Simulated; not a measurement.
# One shape, several levels: triplet CH3Br

Aim: a comparison of 6 runs (UHF/STO-3G, UB3LYP/STO-3G, UMP2/STO-3G, UBCCD(T)/STO-3G, UCCSD(T)/STO-3G, FCI/STO-3G) of triplet CH3Br. 

Program for the calculation: unnamed code.

61 further runs of the same task are left out: 11 that didn't finish, 50 set aside as unsound or not needed.

**1. Starting point**

CH3Br has 5 atoms, charge 0, and is taken as a triplet. As SMILES of the parent species, `CBr`. Geometry: relaxed at PBE0-D4/def2-TZVP. That shape belongs to the parent species and isn't relaxed for this state.

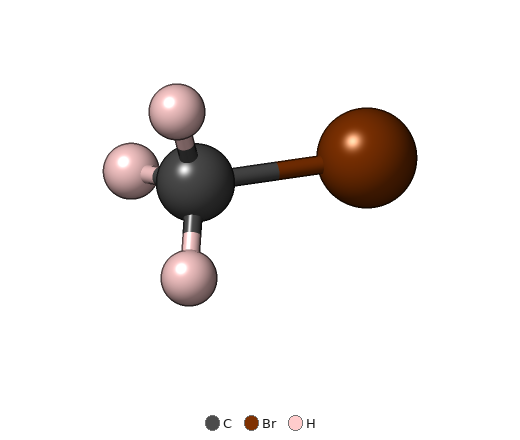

The structure, seen from a chosen angle (carbon dark grey, bromine brown, hydrogen pink).

**2. The energy at UHF/STO-3G (run 1)**

The input, molecule.yaml:

```yaml
crystal:
  periodic: [false, false, false]
  atoms:
    - {symbol: C, position_ang: [-0.106300, 0.123600, 0.088400]}
    - {symbol: Br, position_ang: [1.001100, -1.164400, -0.833200]}
    - {symbol: H, position_ang: [0.516500, 0.973700, 0.351300]}
    - {symbol: H, position_ang: [-0.506300, -0.354100, 0.978000]}
    - {symbol: H, position_ang: [-0.905000, 0.421200, -0.584500]}
basis:
  gaussian: {orbitals: STO-3G}
magnetization: {spin_polarized: true, initial_magnetization: 2}
hamiltonian: {xc: hf}
accuracy: high
```

Started as:

```bash
$ dft run molecule.yaml --threads 1 --pin off --max-ram 2610MiB --events-out events.jsonl --progress --plain --runs-dir runs
```

What it wrote:

```text
Warning: RAYON_NUM_THREADS=1 ignored (pool sized by the plan → 1); use --threads N
Functional definition: HF
  name "HF"
  exchange = exact_x
  correlation = 0
361 factors; integrals over basis functions are off by at most 4.0e-8 eV
mean field evaluation 1: about -70301.0246 eV, gradient 6.7e0 eV
mean field evaluation 2: about -70301.1773 eV, gradient 6.7e0 eV
mean field evaluation 4: about -70302.0438 eV, gradient 1.0e0 eV
mean field evaluation 8: about -70302.0709 eV, gradient 1.0e-2 eV
mean field evaluation 16: about -70302.0709 eV, gradient 3.9e-4 eV
mean field evaluation 32: about -70302.0709 eV, gradient 1.4e-5 eV
mean field evaluation 64: about -70302.0708 eV, gradient 1.0e-4 eV
mean field evaluation 96: about -70302.0709 eV, gradient 1.5e-2 eV
mean field evaluation 128: about -70301.0242 eV, gradient 6.7e0 eV
mean field -70302.07086840 eV, -2583.5534519587 hartree, gradient 8.7e-9 eV, S^2 2.006653; 3 other end points of the search recorded, 0 dependent functions left out
reference -70302.07086840 eV, -2583.5534519587 hartree; 23, 21 occupied and 3, 5 virtual orbitals, 361 factors
Total energy: -70302.07086840 eV, -2583.5534519587 hartree
```

It took 1.2 s on 1 thread of Arm Neoverse V1, shared host.

**3. The energy at UB3LYP/STO-3G (run 2)**

molecule.yaml, as its differences from that of step 2:

```diff
@@ -11,3 +11,3 @@
 magnetization: {spin_polarized: true, initial_magnetization: 2}
-hamiltonian: {xc: hf}
+hamiltonian: {xc: {name: B3LYP}}
 accuracy: high
```

Started as:

```bash
$ dft run molecule.yaml --threads 1 --pin off --max-ram 2610MiB --events-out events.jsonl --progress --plain --runs-dir runs
```

What it wrote:

```text
Warning: RAYON_NUM_THREADS=1 ignored (pool sized by the plan → 1); use --threads N
Functional definition: B3LYP
  name "B3LYP"
  parameter a0 = 0.2
  parameter ax = 0.72
  parameter ac = 0.81
  exchange = (1 - a0 - ax)*slater_x + ax*b88_x + a0*exact_x
  correlation = (1 - ac)*vwn_rpa_c + ac*lyp_c
361 factors; integrals over basis functions are off by at most 4.0e-8 eV
mean field evaluation 1: about -70345.2539 eV, gradient 6.7e0 eV
mean field evaluation 2: about -70345.4295 eV, gradient 4.9e0 eV
mean field evaluation 4: about -70345.5974 eV, gradient 9.2e-2 eV
mean field evaluation 8: about -70345.5929 eV, gradient 6.3e-4 eV
mean field evaluation 16: about -70345.5928 eV, gradient 1.9e-1 eV
mean field evaluation 32: about -70345.5930 eV, gradient 3.5e-3 eV
mean field -70345.59300254 eV, -2585.1528608880 hartree, gradient 1.3e-8 eV, S^2 2.001404; 2 other end points of the search recorded, 0 dependent functions left out
reference -70345.59302739 eV, -2585.1528618009 hartree; 23, 21 occupied and 3, 5 virtual orbitals, 361 factors
Total energy: -70345.59302739 eV, -2585.1528618009 hartree
```

Run time: 23 s. Hardware: 1 thread of Arm Neoverse V1, shared host; peak memory 0.15 GiB.

Run 3 isn't shown in full; the table further down has it.

**4. The energy at UBCCD(T)/STO-3G (run 4)**

The input, input.yaml:

```yaml
crystal:
  periodic: [false, false, false]
  atoms:
    - {symbol: C, position_ang: [-0.106300, 0.123600, 0.088400]}
    - {symbol: Br, position_ang: [1.001100, -1.164400, -0.833200]}
    - {symbol: H, position_ang: [0.516500, 0.973700, 0.351300]}
    - {symbol: H, position_ang: [-0.506300, -0.354100, 0.978000]}
    - {symbol: H, position_ang: [-0.905000, 0.421200, -0.584500]}
basis:
  gaussian: {orbitals: STO-3G}
magnetization: {spin_polarized: true, initial_magnetization: 2}
correlation: {method: bccd_t, frozen_orbitals: {Br: 9, C: 1, H: 0}}
accuracy: high
scf: {omitted_lower_state_checks: [cluster_reference, increment]}
```

Started as:

```bash
$ dft run input.yaml --threads 1 --pin off --max-ram 2610MiB --events-out events.jsonl --progress --plain --runs-dir runs
```

What it wrote (excerpt; [...] marks lines left out):

```text
Warning: RAYON_NUM_THREADS=1 ignored (pool sized by the plan → 1); use --threads N
[... 2 set-up lines as earlier in the session ...]
[...]
361 factors; integrals over basis functions are off by at most 4.0e-8 eV
[...]
mean field -70302.07086840 eV, -2583.5534519587 hartree, gradient 8.7e-9 eV, S^2 2.006653; 4 other end points of the search recorded, 0 dependent functions left out
10 core orbitals not correlated: weight in the atoms' cores, before any rotation towards them, 1.000 or more for the frozen orbitals, at most 0.000 for the correlated occupied ones
reference -70302.07086840 eV, -2583.5534519587 hartree; 13, 11 occupied and 3, 5 virtual orbitals, 361 factors
second order -1.19595982 eV of doubles, -0.00000000 eV of singles
cycle   1  -1.53388939 eV  change   -3.4e-1 eV  update   4.2e-2
[...]
cycle  34  -1.72812670 eV  change  -2.2e-10 eV  update   1.8e-9
perturbative correction -0.00612071 eV, -0.0002249318 hartree
Total energy: -70303.80511581 eV, -2583.6171843755 hartree
Checks for a lower state left out: cluster_reference, increment
```

Run time: 2.2 s. Hardware: 1 thread of Arm Neoverse V1, shared host; peak memory 0.09 GiB.

Run 5 isn't shown in full; the table further down has it.

**5. A single-point energy at FCI/STO-3G (run 6)**

The input, job.yaml:

```yaml
crystal:
  periodic: [false, false, false]
  atoms:
    - {symbol: C, position_ang: [-0.106300, 0.123600, 0.088400]}
    - {symbol: Br, position_ang: [1.001100, -1.164400, -0.833200]}
    - {symbol: H, position_ang: [0.516500, 0.973700, 0.351300]}
    - {symbol: H, position_ang: [-0.506300, -0.354100, 0.978000]}
    - {symbol: H, position_ang: [-0.905000, 0.421200, -0.584500]}
basis:
  gaussian:
    orbitals: STO-3G
magnetization:
  spin_polarized: true
  initial_magnetization: 2
correlation:
  method: fci
  frozen_orbitals: {Br: 9, C: 1, H: 0}
accuracy: high
```

Started as:

```bash
$ dft run job.yaml --threads 1 --pin off --max-ram 2610MiB --events-out events.jsonl --progress --plain --runs-dir runs
```

What it wrote (excerpt; [...] marks lines left out):

```text
Warning: RAYON_NUM_THREADS=1 ignored (pool sized by the plan → 1); use --threads N
[... 2 set-up lines as earlier in the session ...]
[...]
361 factors; integrals over basis functions are off by at most 4.0e-8 eV
[...]
mean field -70302.07086840 eV, -2583.5534519587 hartree, gradient 8.7e-9 eV, S^2 2.006653; 4 other end points of the search recorded, 0 dependent functions left out
[...]
10 core orbitals not correlated: weight in the atoms' cores, before any rotation towards them, 1.000 or more for the frozen orbitals, at most 0.000 for the correlated occupied ones
reference -70302.02817377 eV, -2583.5518829599 hartree; 13, 11 occupied and 3, 5 virtual orbitals, 361 factors
state -70303.80846615 eV, -2583.6173074981 hartree
Total energy: -70303.80846615 eV, -2583.6173074981 hartree
```

Run time: 18 s. Hardware: 1 thread of Arm Neoverse V1, shared host; peak memory 0.41 GiB.

**6. The series**

```tsv
run	level	frozen core orbitals	energy (Eh)	⟨S²⟩	wall time
1	UHF/STO-3G	–	-2583.553452	2.007	1.2 s
2	UB3LYP/STO-3G	–	-2585.152862	2.001	23 s
3	UMP2/STO-3G	10	-2583.597403	2.007	1.6 s
4	UBCCD(T)/STO-3G	10	-2583.617184	2.007	2.2 s
5	UCCSD(T)/STO-3G	10	-2583.617184	2.007	2 s
6	FCI/STO-3G	10	-2583.617307	–	18 s
```

**7. Outcome**

| quantity | value |
| --- | --- |
| run 6: total energy | -2583.61731 Eh |
| run 6: correlation energy (10 core orbitals frozen) | -65.4 mEh |

**Reading.** Against full CI in this basis: UHF +63.9 mEh; UMP2 +19.9 mEh; UBCCD(T) +0.1 mEh; UCCSD(T) +0.1 mEh. In runs 1, 2, 3, 4, 5, 6 the basis is minimal, so the values are rough. All runs together took 48 s, the longest 23 s.
